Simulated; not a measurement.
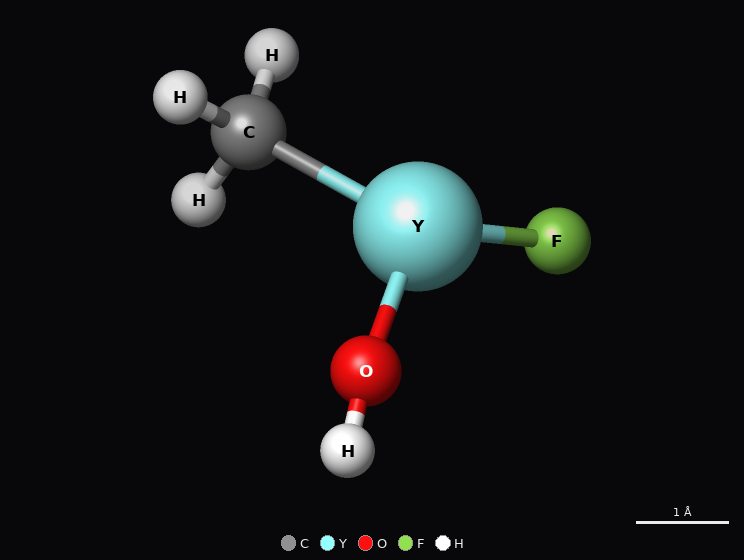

The structure as it stands in the input.

The calculation was set up as follows.

```yaml
crystal:
  periodic: [false, false, false]
  atoms:
    - {symbol: C, position_ang: [-0.376140, -0.013342, -1.369156]}
    - {symbol: Y, position_ang: [0.970562, 0.034748, 0.570445]}
    - {symbol: O, position_ang: [-0.052884, 0.761931, 2.147841]}
    - {symbol: F, position_ang: [2.037223, -1.651815, 0.749480]}
    - {symbol: H, position_ang: [-1.294742, -0.616322, -1.176718]}
    - {symbol: H, position_ang: [-0.743165, 0.994342, -1.675989]}
    - {symbol: H, position_ang: [0.110503, -0.469716, -2.262030]}
    - {symbol: H, position_ang: [-0.559158, 0.903175, 2.960327]}
basis:
  gaussian: {orbitals: def2-TZVP}
hamiltonian: {xc: pbe0, dispersion: d4}
relax: {f_tol: 0.005, max_steps: 200}
```

What the program printed (its end):

```
mean field -6909.00791948 eV, -253.9013579472 hartree, gradient 3.9e-5 eV, S^2 0.000000; 1 other end points of the search recorded, 0 dependent functions left out
the calculation of the forces begins
reference -6909.00797522 eV, -253.9013599954 hartree; 19, 19 occupied and 138, 138 virtual orbitals, 1045 factors
Total energy: -6909.10651699 eV, -253.9049813388 hartree
Atom 0 at    -0.406850    -0.025684    -1.400699 Å, force     0.000794    -0.000008     0.002374 eV/Å
Atom 1 at     0.831069    -0.104770     0.612532 Å, force    -0.001968     0.002558     0.001210 eV/Å
Atom 2 at    -0.073168     0.746343     2.193096 Å, force    -0.001024     0.000853     0.003412 eV/Å
Atom 3 at     2.132687    -1.621074     0.776250 Å, force    -0.000542     0.000011    -0.001000 eV/Å
Atom 4 at    -1.322570    -0.629184    -1.323840 Å, force    -0.000017    -0.000058    -0.000672 eV/Å
Atom 5 at    -0.744599     0.985426    -1.665742 Å, force     0.001222    -0.001025     0.000728 eV/Å
Atom 6 at     0.139264    -0.416401    -2.269163 Å, force    -0.000368    -0.000703    -0.002034 eV/Å
Atom 7 at    -0.463634     1.008345     3.021766 Å, force     0.001902    -0.001628    -0.004018 eV/Å
Dipole moment:     0.095285     0.517928     0.239981 e Å
```

Time and hardware: the calculation behind this (8 atoms in its input) took 33 s of wall time on 4 threads (processor not recorded). The program was a development build.
